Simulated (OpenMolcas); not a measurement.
# Excited-state calculation of C3H10OSi (part 1 of 4)

The run: excited-state calculation of C3H10OSi, SMILES C[Si](C)(C)O. Method and program: CASPT2/ANO-L-VDZP (OpenMolcas 26.06).

The geometry comes from this level: PBE0-D4/def2-TZVP.

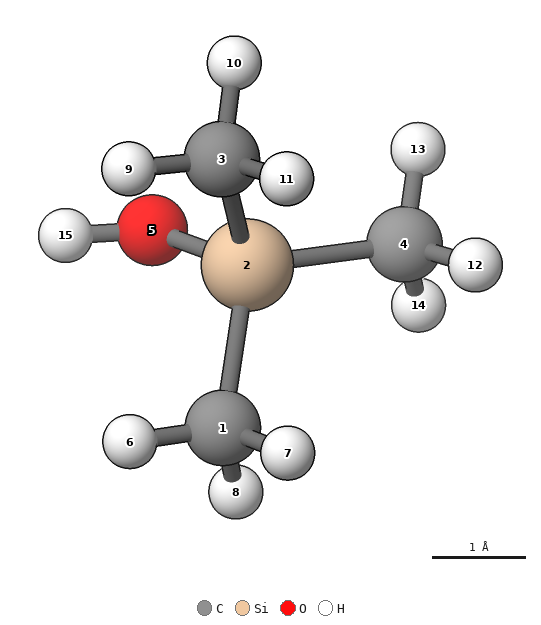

**Figure 1.** The structure as given in the input (ball-and-stick view, seen at a tilt; atoms are numbered from 1 in the order of the input).

**Input**
```
* C3H10OSi CASPT2

&GATEWAY
 COORD
 input.xyz
 BASIS
 ANO-L-VDZP
 GROUP
 NoSym
 RICD

&SEWARD

&RASSCF
 FILEORB
 $CurrDir/step2.RasOrb
 SPIN
 1
 NACTEL
 6 0 0
 INACTIVE
 22
 RAS2
 6
 CIROOT
 2 2 1
 ORBLISTING
 Few
 ORBAPPEAR
 Compact

&CASPT2
 MULTISTATE
 all
 NOMULTISTATE
 IPEA
 0
 IMAGINARY
 0.3
 FROZEN
 0
```

**File input.xyz**
```
15

C     -1.759880     0.191150     0.071540
Si     0.089930     0.200980    -0.204700
C      0.959910     0.370300     1.442320
C      0.639300    -1.339490    -1.093220
O      0.516200     1.448090    -1.213440
H     -2.095970     1.106050     0.568270
H     -2.057470    -0.651720     0.702020
H     -2.296730     0.107790    -0.876880
H      0.664600     1.288070     1.959260
H      2.044780     0.393380     1.311290
H      0.718200    -0.468650     2.101280
H      0.405110    -2.234400    -0.510590
H      1.717690    -1.322690    -1.268870
H      0.142180    -1.426990    -2.062380
H      0.312140     2.338130    -0.925910
```

Hardware: 1 thread of Intel Xeon @ 2.50GHz (Skylake/Cascade Lake), 176 GiB of memory available, shared host.

Launch command:
```bash
export MOLCAS_MEM=1860
pymolcas step3.inp > step3.log
```

**The program's output**
```
--- Start Module: gateway ---

                                              &GATEWAY

                       available to each process: 1.9 GB of memory, 1 thread

++    Symmetry information:
      ---------------------

                    Character Table for C1

                             E
                    a        1  x, y, xy, Rz, z, xz, Ry, yz, Rx, I
--

++    Basis set information:
      ----------------------

      Basis set label: C.ANO-L...3S2P1D.

      Electronic valence basis set:
      ------------------
      Associated Effective Charge   6.000000 au
      Associated Actual Charge      6.000000 au
      Nuclear Model: Point charge

      Shell  nPrim  nBasis  Cartesian Spherical Contaminant
         s      14       3        X
         p       9       2        X
         d       4       1                 X

      Basis set label: SI.ANO-L...4S3P1D.

      Electronic valence basis set:
      ------------------
      Associated Effective Charge  14.000000 au
      Associated Actual Charge     14.000000 au
      Nuclear Model: Point charge

      Shell  nPrim  nBasis  Cartesian Spherical Contaminant
         s      17       4        X
         p      12       3        X
         d       5       1                 X

      Basis set label: C.ANO-L...3S2P1D.

      Electronic valence basis set:
      ------------------
      Associated Effective Charge   6.000000 au
      Associated Actual Charge      6.000000 au
      Nuclear Model: Point charge

      Shell  nPrim  nBasis  Cartesian Spherical Contaminant
         s      14       3        X
         p       9       2        X
         d       4       1                 X

      Basis set label: O.ANO-L...3S2P1D.

      Electronic valence basis set:
      ------------------
      Associated Effective Charge   8.000000 au
      Associated Actual Charge      8.000000 au
      Nuclear Model: Point charge

      Shell  nPrim  nBasis  Cartesian Spherical Contaminant
         s      14       3        X
         p       9       2        X
         d       4       1                 X

      Basis set label: H.ANO-L...2S1P.

      Electronic valence basis set:
      ------------------
      Associated Effective Charge   1.000000 au
      Associated Actual Charge      1.000000 au
      Nuclear Model: Point charge

      Shell  nPrim  nBasis  Cartesian Spherical Contaminant
         s       8       2        X
         p       4       1        X
--

++    Molecular structure info:
      -------------------------

                    ************************************************
                    **** Cartesian Coordinates / bohr, angstrom ****
                    ************************************************

     Center  Label                x              y              z                     x              y              z
        1      C1              -3.325691       0.361221       0.135191             -1.759880       0.191150       0.071540
        2      SI2              0.169943       0.379797      -0.386827              0.089930       0.200980      -0.204700
        3      C3               1.813967       0.699766       2.725590              0.959910       0.370300       1.442320
        4      C4               1.208102      -2.531269      -2.065886              0.639300      -1.339490      -1.093220
        5      O5               0.975477       2.736494      -2.293069              0.516200       1.448090      -1.213440
        6      H6              -3.960809       2.090132       1.073875             -2.095970       1.106050       0.568270
        7      H7              -3.888055      -1.231572       1.326626             -2.057470      -0.651720       0.702020
        8      H8              -4.340191       0.203694      -1.657063             -2.296730       0.107790      -0.876880
        9      H9               1.255912       2.434100       3.702465              0.664600       1.288070       1.959260
       10      H10              3.864074       0.743380       2.477979              2.044780       0.393380       1.311290
       11      H11              1.357201      -0.885620       3.970844              0.718200      -0.468650       2.101280
       12      H12              0.765547      -4.222404      -0.964875              0.405110      -2.234400      -0.510590
       13      H13              3.245964      -2.499522      -2.397817              1.717690      -1.322690      -1.268870
       14      H14              0.268681      -2.696620      -3.897333              0.142180      -1.426990      -2.062380
       15      H15              0.589859       4.418425      -1.749716              0.312140       2.338130      -0.925910

                    ***************************************
                    *    InterNuclear Distances / bohr    *
                    ***************************************

               1 C1            2 SI2           3 C3            4 C4            5 O5            6 H6
    1 C1       0.000000
    2 SI2      3.534446        0.000000
    3 C3       5.765489        3.534449        0.000000
    4 C4       5.810897        3.517289        5.810757        0.000000
    5 O5       5.480731        3.136345        5.480718        5.277788        0.000000
    6 H6       2.067277        4.703404        6.165170        7.611379        6.010076        0.000000
    7 H7       2.067066        4.690392        6.180633        6.258527        7.245804        3.332100
    8 H8       2.065478        4.688904        7.571485        6.199251        5.922491        3.340748
    9 H9       6.165497        4.703381        2.067275        7.611245        6.009702        5.851665
   10 H10      7.571488        4.688914        2.065467        6.198728        5.922786        8.063129
   11 H11      6.180318        4.690432        2.067061        6.258794        7.245828        6.747501
   12 H12      6.241634        4.676445        6.240711        2.065918        7.087625        8.145124
   13 H13      7.601752        4.668668        6.207685        2.064962        5.708059        9.222534
   14 H14      6.207347        4.668806        7.601740        2.064958        5.708936        8.094102
   15 H15      5.945193        4.283026        5.946027        6.984300        1.809096        5.839709

               7 H7            8 H8            9 H9           10 H10          11 H11          12 H12
    7 H7       0.000000
    8 H8       3.341678        0.000000
    9 H9       6.748493        8.063226        0.000000
   10 H10      8.082175        9.203249        3.340719        0.000000
   11 H11      5.884240        8.082092        3.332090        3.341661        0.000000
   12 H12      5.987659        6.792497        8.144542        6.790665        5.987111        0.000000
   13 H13      8.146986        8.087387        8.094094        5.888282        6.836076        3.342770
   14 H14      6.834806        5.888322        9.222572        8.087340        8.146951        3.342784
   15 H15      7.838244        6.486751        5.840159        6.488439        7.838783        8.678178

              13 H13          14 H14          15 H15
   13 H13      0.000000
   14 H14      3.339402        0.000000
   15 H15      7.438610        7.439038        0.000000

                    *******************************************
                    *    InterNuclear Distances / angstrom    *
                    *******************************************

               1 C1            2 SI2           3 C3            4 C4            5 O5            6 H6
    1 C1       0.000000
    2 SI2      1.870348        0.000000
    3 C3       3.050965        1.870350        0.000000
    4 C4       3.074994        1.861269        3.074920        0.000000
    5 O5       2.900278        1.659682        2.900271        2.792885        0.000000
    6 H6       1.093956        2.488934        3.262467        4.027768        3.180395        0.000000
    7 H7       1.093844        2.482049        3.270650        3.311870        3.834314        1.763272
    8 H8       1.093004        2.481261        4.006657        3.280502        3.134047        1.767848
    9 H9       3.262641        2.488922        1.093955        4.027697        3.180197        3.096568
   10 H10      4.006659        2.481266        1.092998        3.280226        3.134203        4.266824
   11 H11      3.270483        2.482070        1.093841        3.312011        3.834327        3.570624
   12 H12      3.302930        2.474668        3.302442        1.093237        3.750610        4.310214
   13 H13      4.022674        2.470553        3.284965        1.092731        3.020575        4.880355
   14 H14      3.284787        2.470626        4.022668        1.092729        3.021039        4.283215
   15 H15      3.146060        2.266480        3.146502        3.695932        0.957332        3.090241

               7 H7            8 H8            9 H9           10 H10          11 H11          12 H12
    7 H7       0.000000
    8 H8       1.768340        0.000000
    9 H9       3.571149        4.266875        0.000000
   10 H10      4.276903        4.870150        1.767833        0.000000
   11 H11      3.113806        4.276859        1.763266        1.768331        0.000000
   12 H12      3.168533        3.594435        4.309906        3.593465        3.168243        0.000000
   13 H13      4.311200        4.279661        4.283210        3.115944        3.617496        1.768918
   14 H14      3.616823        3.115966        4.880375        4.279636        4.311181        1.768925
   15 H15      4.147820        3.432641        3.090479        3.433534        4.148105        4.592294

              13 H13          14 H14          15 H15
   13 H13      0.000000
   14 H14      1.767136        0.000000
   15 H15      3.936343        3.936569        0.000000

                    **************************************
                    *    Valence Bond Angles / degree    *
                    **************************************
                          Atom centers                 Phi
                      6 H6       1 C1       7 H7       107.41
                      6 H6       1 C1       8 H8       107.87
                      7 H7       1 C1       8 H8       107.92
                      9 H9       3 C3      10 H10      107.87
                      9 H9       3 C3      11 H11      107.41
                     10 H10      3 C3      11 H11      107.92
                     12 H12      4 C4      13 H13      108.04
                     12 H12      4 C4      14 H14      108.04
                     13 H13      4 C4      14 H14      107.92
--

            Nuclear Potential Energy            251.48905550 au

--- Stop Module: gateway /rc=_RC_ALL_IS_WELL_ ---
--- Module gateway spent 1 second ---

--- Start Module: seward ---

                                              &SEWARD

                       available to each process: 1.9 GB of memory, 1 thread

               SEWARD will generate:
                  Multipole Moment integrals up to order  2
                  Kinetic Energy integrals
                  Nuclear Attraction integrals (point charge)
                  One-Electron Hamiltonian integrals
                  Velocity integrals
                  Orbital angular momentum around (  0.1762   0.3897  -0.4005 )
                  Velocity quadrupole around (  0.1762   0.3897  -0.4005 )
                  RI decomposed two-electron repulsion integrals stored Cholesky style
                   - acCD auxiliary basis
                   - CD Threshold:   1.00E-04

                   Integrals are discarded if absolute value <: 1.00E-14
                   Integral cutoff threshold is set to       <: 1.00E-16

            Nuclear Potential Energy            251.48905550 au

      Basis set specifications :
      Symmetry species         a
      Basis functions          124

--- Stop Module: seward /rc=_RC_ALL_IS_WELL_ ---
--- Module seward spent 6 seconds ---

--- Start Module: rasscf ---

                                              &RASSCF

                       available to each process: 1.9 GB of memory, 1 thread

      Header of the ONEINT file:
      --------------------------

      OrdInt status: non-squared

      Cartesian coordinates in angstrom:
      -----------------------------------------------------
      No.  Label        X            Y            Z
      -----------------------------------------------------
       1   C1        -1.75988000   0.19115000   0.07154000
       2   SI2        0.08993000   0.20098000  -0.20470000
       3   C3         0.95991000   0.37030000   1.44232000
       4   C4         0.63930000  -1.33949000  -1.09322000
       5   O5         0.51620000   1.44809000  -1.21344000
       6   H6        -2.09597000   1.10605000   0.56827000
       7   H7        -2.05747000  -0.65172000   0.70202000
       8   H8        -2.29673000   0.10779000  -0.87688000
       9   H9         0.66460000   1.28807000   1.95926000
      10   H10        2.04478000   0.39338000   1.31129000
      11   H11        0.71820000  -0.46865000   2.10128000
      12   H12        0.40511000  -2.23440000  -0.51059000
      13   H13        1.71769000  -1.32269000  -1.26887000
      14   H14        0.14218000  -1.42699000  -2.06238000
      15   H15        0.31214000   2.33813000  -0.92591000
      -----------------------------------------------------
      Nuclear repulsion energy =  251.48905550

++    Wave function specifications:
      -----------------------------

      Number of closed shell electrons          44
      Number of electrons in active shells       6
      Max number of holes in RAS1 space          0
      Max nr of electrons in RAS3 space          0
      Number of inactive orbitals               22
      Number of active orbitals                  6
      Number of secondary orbitals              96
      Spin quantum number                      0.0
      State symmetry                             1
--

++    Orbital specifications:
      -----------------------

      Symmetry species                           1
                                                 a
      Frozen orbitals                            0
      Inactive orbitals                         22
      Active orbitals                            6
      RAS1 orbitals                              0
      RAS2 orbitals                              6
      RAS3 orbitals                              0
      Secondary orbitals                        96
      Deleted orbitals                           0
      Number of basis functions                124
--

++    CI expansion specifications:
      ----------------------------

      Number of CSFs                           175
      Number of spin combinations              210
      Number of determinants                   400
      Number of root(s) required                 2
      Root chosen for geometry opt.              2
      CI roots used                              1     2
      weights                                0.500 0.500
      highest root included in the CI            2
      max. size of the explicit Hamiltonian    175
--

++    Optimization specifications:
      ----------------------------

      RASSCF algorithm: LK RI/DF
      Maximum number of macro iterations       200
      Maximum number of SX iterations          100
      Threshold for RASSCF energy            1.000E-08
      Threshold for max MO rotation          1.000E-01
      Threshold for max BLB element          1.000E-04
      Level shift parameter                  5.000E-01
      Make Quasi-Newton update
--

      The MO-coefficients are taken from the file:
      step2.RasOrb
      Title: RASSCF average (pseudo-natural) orbitals

      Total molecular charge    0.00

      ************************************************************************************************************************
      *                                            Wave function control section                                             *
      ************************************************************************************************************************

                                         RASSCF iterations: Energy and convergence statistics
                                         ----------------------------------------------------

          iter iter root      energy       change     param      element    value   shift minimum  type update hh:mm:ss
 Nr of preliminary CI iterations:   1
        1   1    4    0  -483.27640594    0.00E+00   2.35E-05   10  27 1 -2.50E-06   0.21   0.00    SX    NO    0:00:01
        2   1    4    0  -483.27640594   -2.42E-10  -7.31E-06   24  29 1  1.81E-06   0.21   0.00    SX    NO    0:00:00
        3   1    4    0  -483.27640594   -7.61E-11  -7.27E-06   26  29 1  1.15E-06   0.21   0.00    SX    NO    0:00:00
        4   1    3    0  -483.27640594   -4.81E-11   7.34E-06   26  29 1  9.00E-07   0.21   0.00    SX    NO    0:00:00
      Convergence after  4 iterations
        5   1    3    0  -483.27640594   -4.06E-11   7.34E-06   26  29 1  7.05E-07   0.21   0.00    SX    NO    0:00:00

      ************************************************************************************************************************
                                                      Wave function printout:
                       occupation of active orbitals, and spin coupling of open shells (u,d: Spin up or down)
      ************************************************************************************************************************

      Note: transformation to natural orbitals
      has been made, which may change the order of the CSFs.
```

The OpenMolcas run behind this (15 atoms in its input) took 50 s of wall time on one thread of Intel Xeon Platinum 8259CL (Skylake/Cascade Lake). The machine was shared, so the time is rough.
